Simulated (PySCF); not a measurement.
# CH7AlN2O (SMILES C[O][Al]([NH2])[NH2]) at 5 levels

We compute a comparison of 5 runs (HF/STO-3G, HF/3-21G, HF/6-31G*, HF/6-31+G*, HF/6-311+G**) of CH7AlN2O. 

The calculation is run with PySCF 2.14.0.

## Step 1: The structure to begin with

The species is CH7AlN2O (12 atoms), meant as a singlet with charge 0. SMILES: `C[O][Al]([NH2])[NH2]`. The coordinates come from a PBE0-D4/def2-TZVP relaxation.

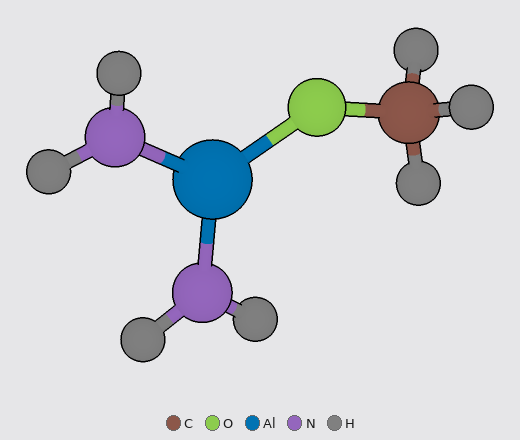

The structure, seen from a chosen angle (carbon brown, oxygen green, aluminium blue, nitrogen purple, hydrogen grey).

## Step 2: The energy at HF/STO-3G (run 1)

calc.py reads:

```python
from pyscf import gto

system = gto.M(
    atom='''
C   -1.661500   0.682400   1.225700
O   -0.913900  -0.328500   0.629700
Al   0.461500  -0.403900  -0.345200
N    1.292400   1.068000  -0.862000
N    1.024500  -2.005500  -0.818800
H   -1.743100   0.510000   2.305100
H   -1.224600   1.680400   1.082600
H   -2.677400   0.703700   0.814100
H    2.121700   1.097600  -1.430500
H    1.000200   2.002300  -0.630500
H    1.819900  -2.200800  -1.401700
H    0.577200  -2.860600  -0.534700
''',
    charge=0,
    basis='sto-3g',
    max_memory=1860,
    verbose=3,
)

calc0 = system.RHF()
calc0.conv_tol = 1e-10
calc0.kernel()
if not calc0.converged:
    calc0 = calc0.newton().run(calc0.mo_coeff, calc0.mo_occ)

etot = calc0.e_tot
print('E(%s) = %.9f' % ('HF', etot))
```

Command:

```bash
$ OMP_NUM_THREADS=1 python calc.py
```

Log:

```text
converged SCF energy = -461.918528058039
E(HF) = -461.918528058
```

Wall time 1.3 s (1 thread of Arm Neoverse N1, shared host); peak memory 0.12 GiB.

## Step 3: The energy at HF/3-21G (run 2)

calc.py reads:

```python
from pyscf import gto

molecule = gto.M(
    atom='''
C       -1.661500       0.682400       1.225700
O       -0.913900      -0.328500       0.629700
Al       0.461500      -0.403900      -0.345200
N        1.292400       1.068000      -0.862000
N        1.024500      -2.005500      -0.818800
H       -1.743100       0.510000       2.305100
H       -1.224600       1.680400       1.082600
H       -2.677400       0.703700       0.814100
H        2.121700       1.097600      -1.430500
H        1.000200       2.002300      -0.630500
H        1.819900      -2.200800      -1.401700
H        0.577200      -2.860600      -0.534700
''',
    basis='3-21g',
    spin=0,
    verbose=4,
    max_memory=1860,
)

calc0 = molecule.RHF()
calc0.conv_tol = 1e-10
calc0.kernel()
if not calc0.converged:
    calc0 = calc0.newton().run(calc0.mo_coeff, calc0.mo_occ)

etot = calc0.e_tot
print('Final energy', etot)
```

Command:

```bash
$ OMP_NUM_THREADS=1 python calc.py
```

Log:

```text
PySCF version 2.14.0

[... 66 lines left out ...]
converged SCF energy = -465.186591910675
Final energy -465.1865919106748
```

Wall time 1.4 s (1 thread of Arm Neoverse N1, shared host); peak memory 0.13 GiB.

Runs 3 to 4 aren't shown in full; the table further down has their settings and results.

## Step 4: The energy at HF/6-311+G(d,p) (run 5)

geometry.xyz reads:

```xyz
12

C     -1.661500     0.682400     1.225700
O     -0.913900    -0.328500     0.629700
Al     0.461500    -0.403900    -0.345200
N      1.292400     1.068000    -0.862000
N      1.024500    -2.005500    -0.818800
H     -1.743100     0.510000     2.305100
H     -1.224600     1.680400     1.082600
H     -2.677400     0.703700     0.814100
H      2.121700     1.097600    -1.430500
H      1.000200     2.002300    -0.630500
H      1.819900    -2.200800    -1.401700
H      0.577200    -2.860600    -0.534700
```

job.py reads:

```python
# C[O][Al]([NH2])[NH2]
from pyscf import gto

mol = gto.M(
    atom='geometry.xyz',
    max_memory=1860,
    charge=0,
    spin=0,
    verbose=4,
    basis='6-311+g**',
)

mf = mol.RHF()
mf.conv_tol = 1e-10
mf.kernel()
if not mf.converged:
    mf = mf.newton().run(mf.mo_coeff, mf.mo_occ)

etot = mf.e_tot
print('E = %.10f Eh' % etot)
```

Command:

```bash
$ OMP_NUM_THREADS=1 python job.py
```

Log:

```text
PySCF version 2.14.0

[... 68 lines left out ...]
converged SCF energy = -467.821403335387
E = -467.8214033354 Eh
```

Run time: 11 s. Hardware: 1 thread of Arm Neoverse N1, shared host; peak memory 0.74 GiB.

## Step 5: The series

```
run                             level  energy (Eh)  dipole moment (D)  HOMO energy (eV)  LUMO energy (eV)  wall time
  1                         HF/STO-3G  -461.918528               1.06             -7.41             11.32      1.3 s
  2                          HF/3-21G  -465.186592               1.63             -9.84              4.33      1.4 s
  3   HF/6-31G* (spherical functions)  -467.712056               1.38            -10.16              3.53      3.3 s
  4  HF/6-31+G* (spherical functions)  -467.727949               1.33            -10.37              1.46      4.8 s
  5                      HF/6-311+G**  -467.821403               1.33            -10.41              1.41       11 s
```

## Step 6: Summary of results

| quantity | value |
| --- | --- |
| run 5: total energy | -467.82140 Eh |
| run 5: dipole moment | 1.33 D |
| run 5: HOMO energy | -10.41 eV |
| run 5: LUMO energy | 1.41 eV |
| run 5: HOMO–LUMO gap | 11.82 eV |

The dipole moment (its size) runs from 1.06 D (HF/STO-3G) to 1.63 D (HF/3-21G). The HOMO–LUMO gap runs from 11.82 eV (HF/6-311+G**) to 18.72 eV (HF/STO-3G). In run 1 the basis is minimal, so the values are rough. All runs together took 22 s, the longest 11 s.
